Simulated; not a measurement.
# Run report: AlCl₃, single-point calculation

AlCl₃, multiplicity 3, computed with PBE-QIDH/6-311+G**, UKS.

The geometry is that of the parent species in another charge or spin state. The geometry comes from this level: PBE0-D4/def2-TZVP.

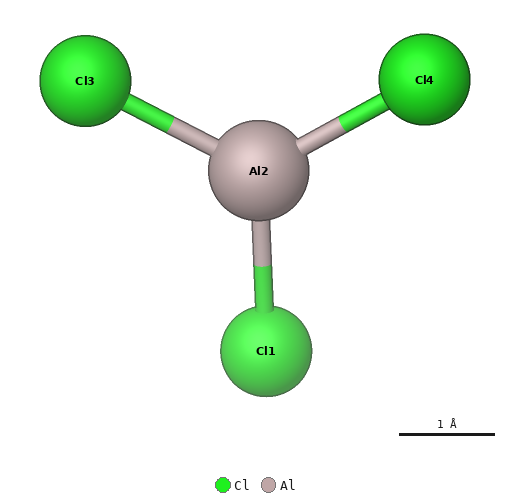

The structure (ball-and-stick view, seen at a tilt; atoms are numbered from 1 in the order of the input). Sticks mark near contacts.

**Input file**
```yaml
crystal:
  periodic: [false, false, false]
  atoms:
    - {symbol: Cl, position_ang: [-1.135050, -0.108440, 1.726210]}
    - {symbol: Al, position_ang: [0.000010, 0.000000, -0.000020]}
    - {symbol: Cl, position_ang: [1.741960, -1.104030, -0.163630]}
    - {symbol: Cl, position_ang: [-0.606920, 1.212480, -1.562570]}
basis:
  gaussian:
    orbitals: 6-311+G_st__st_-spherical.json
magnetization:
  spin_polarized: true
  initial_magnetization: 2
hamiltonian:
  xc: {name: PBE-QIDH}
correlation:
  frozen_orbitals: {Al: 5, Cl: 5}
accuracy: high
output: {orbitals: {seedname: orbitals}}
```

Run as:
```bash
dft run molecule.yaml --threads 1 --pin off --max-ram 3480MiB --events-out events.jsonl --progress --plain --runs-dir runs
```

**Output**
```
Functional definition: PBE-QIDH
  name "PBE-QIDH"
  parameter a = 3^(-1/3)
  parameter c = 1/3
  exchange = (1 - a)*pbe_x + a*exact_x
  correlation = (1 - c)*pbe_c + c*(mp2_os + mp2_ss)
1868 factors; integrals over basis functions are off by at most 2.4e-8 eV
mean field evaluation 1: about -44132.7957 eV, gradient 8.0e0 eV
mean field evaluation 2: about -44132.8387 eV, gradient 8.0e0 eV
mean field evaluation 4: about -44133.3455 eV, gradient 1.0e0 eV
mean field evaluation 8: about -44133.3637 eV, gradient 3.8e-2 eV
mean field evaluation 16: about -44133.3638 eV, gradient 3.5e-3 eV
mean field evaluation 32: about -44133.5061 eV, gradient 2.1e-8 eV
mean field evaluation 64: about -44133.3053 eV, gradient 3.9e0 eV
mean field -44133.50607595 eV, -1621.8764335262 hartree, gradient 5.6e-8 eV, S^2 2.010532; 6 other end points of the search recorded, 0 dependent functions left out
20 core orbitals not correlated: weight in the atoms' cores, before any rotation towards them, 1.000 or more for the frozen orbitals, at most 0.000 for the correlated occupied ones
reference -44133.50607715 eV, -1621.8764335703 hartree; 13, 11 occupied and 87, 89 virtual orbitals, 1868 factors
second order -14.12791852 eV of doubles, -0.00000000 eV of singles
Total energy: -44138.21538332 eV, -1622.0494973801 hartree
```

**Summary**

| quantity | value |
| --- | --- |
| outcome | converged |
| total energy | −1622.049497 hartree |
| SCF energy | −1621.876434 hartree |
| basis functions | 120 |
| ⟨S²⟩ | 2.011 |
| SCF solution under orbital rotations | stable |
| HOMO (either spin) | −4.60 eV |
| LUMO (either spin) | −6.79 eV |
| hardware | 1 thread of Arm Neoverse V2, 128 GiB of memory available, shared host |
| wall time | 1.8 min |
| peak memory | 0.62 GiB |
